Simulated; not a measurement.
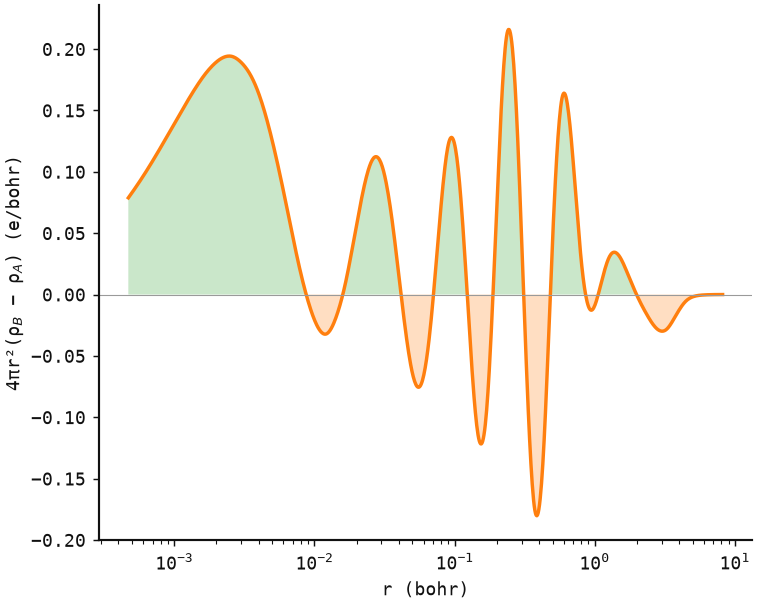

The Bh²⁺ ion in [Rn] 5f14 6d4 7s1 was computed by two methods: exchange-only LDA; revPBE. Both runs are scalar-relativistic and spherical. Computed with the in-house radial solver.

The plot shows the radial density of run B less that of run A; on the logarithmic r axis, areas aren't charges.

A is exchange-only LDA and B is revPBE.

Q: How do the two densities differ?

Answer: B holds 0.077 electrons more than A where the difference is positive (most at r = 0.24 bohr) and as many fewer where it is negative (most at r = 0.39 bohr), out of 105 electrons.

Of two timed runs behind this, the shorter took 0.33 s of wall time and the longer 0.35 s, on one thread (processor not recorded).
